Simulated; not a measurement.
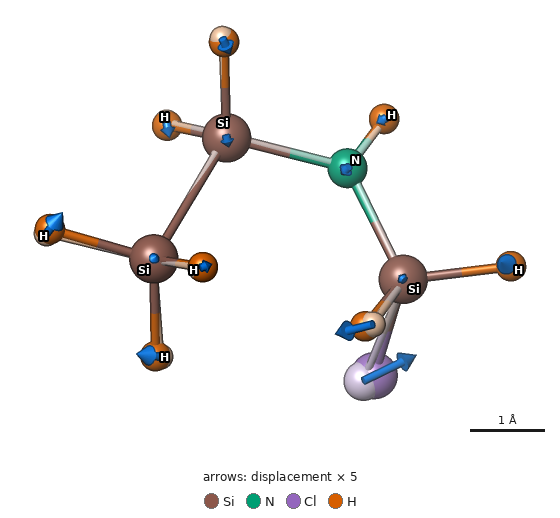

A relaxation of Si3NH8Cl. The starting structure is drawn faded, the final one solid; blue arrows show the displacements, 5 times their true length. The two geometries are superimposed by the best rigid fit.

A ball-and-stick model, seen at a tilt.

The start comes from PBE-D4/def2-SVP.

Computed with RKS PBE0-D4/def2-TZVP.

Input file:
```yaml
crystal:
  periodic: [false, false, false]
  atoms:
    - {symbol: Si, position_ang: [0.096140, 1.910340, -0.610701]}
    - {symbol: Si, position_ang: [0.485252, -0.304541, -1.314026]}
    - {symbol: N, position_ang: [0.337469, -1.407137, 0.061388]}
    - {symbol: Si, position_ang: [-0.371348, -1.071712, 1.609873]}
    - {symbol: Cl, position_ang: [-2.465080, -1.000031, 1.572486]}
    - {symbol: H, position_ang: [1.152855, 2.385229, 0.349552]}
    - {symbol: H, position_ang: [0.120459, 2.787094, -1.835841]}
    - {symbol: H, position_ang: [-1.254509, 2.017460, 0.045140]}
    - {symbol: H, position_ang: [1.859892, -0.426313, -1.922769]}
    - {symbol: H, position_ang: [-0.501625, -0.642948, -2.405906]}
    - {symbol: H, position_ang: [0.452061, -2.404025, -0.156469]}
    - {symbol: H, position_ang: [0.083372, 0.282512, 2.061772]}
    - {symbol: H, position_ang: [0.025361, -2.160726, 2.560400]}
basis:
  gaussian: {orbitals: def2-TZVP}
hamiltonian: {xc: pbe0, dispersion: d4}
relax: {f_tol: 0.005, max_steps: 150}
```

> What did the optimiser do to the structure, and how much energy did it gain?

Cl5 moves most after the best rigid fit: 0.18 Å. Largest moves by element: Cl 0.18 Å, H 0.14 Å, N 0.04 Å, Si 0.04 Å. Near-neighbour distances that change, for instance: Si4–Cl5 2.095 → 2.064 Å, N3–Si4 1.736 → 1.706 Å, Si2–N3 1.769 → 1.740 Å, Si4–H12 1.498 → 1.479 Å. Over 11 accepted moves (12 points after the start) the energy falls by 1.47 kcal/mol. The largest force component goes from 0.63 to 0.0038 eV/Å. The line search rejected the trial step at point 5 of the run, counted from 0. The run took of the order of 5 core-minutes on a shared host.
